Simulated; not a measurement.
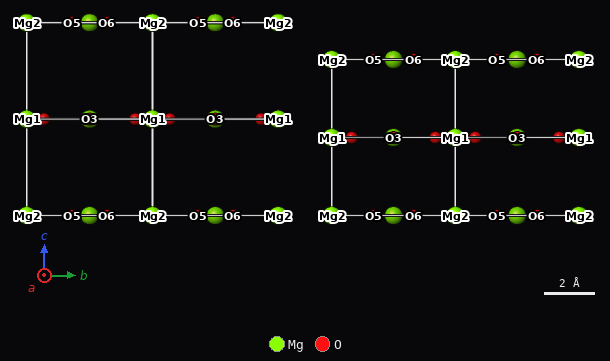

Two geometries of solid MgO$_{2}$ (a generated structure, set up in I4/mmm) (coarse preliminary run), drawn at one scale. One is the start of a relaxation, the other its converged end. A ball-and-stick model of the conventional cell (2 times the calculation's cell), repeated 1 × 2 × 1 with one cell outlined, seen along the a axis. Lengths and directions refer to the drawn axes.

Computed with an electronic-structure code, DFT PBE, scalar-relativistic, plane waves, PAW. (plane-wave cutoff 420 eV; k-point mesh 6 × 6 × 6; occupations gaussian; smearing width 0.1 eV; no spin polarisation; cell and atoms relaxed; force threshold 0.04 eV/Å; at most 70 steps)

Which geometry has the lower energy?

Answer. The left one is the relaxed one. The largest moves relative to the cell, 0.13 Å, are those of O atoms. Mg stays in place. Cell: a = b 5.022 → 5.108 Å (+1.7 %), c 6.338 → 7.835 Å (+23.6 %). Volume +27.9 %. Near-neighbour distances that change, for instance: O–O 1.620 → 1.397 Å, Mg–O 1.701 → 1.856 Å, Mg–O 2.638 → 2.648 Å. The space group stays I4/mmm (No. 139). Over 10 accepted moves (14 points after the start) the energy falls by 389 meV per atom. The largest force component goes from 7.5 to 0.003 eV/Å. Pressure: 9.10 GPa at the start and 0.08 GPa at the end. At 4 points the geometry stayed and the basis and grid were re-selected for the new cell (energy shift of 13.5 meV per atom at most each time).

Limits of the set-up: layers or molecules are held without a dispersion correction, so their spacing is unreliable.

Cost: the PBE cell relaxation behind this (6 atoms in its input) took 2.8 min on one thread of Intel Xeon at 2.5 GHz (Skylake/Cascade Lake), with a peak memory of 0.41 GiB. The command was `dft run input.yaml --threads 1 --pin off --max-ram 2560MiB --backend cpu --events-out ev --progress --plain --runs-dir out`. The host was shared, so the time is rough. The program was a development build.
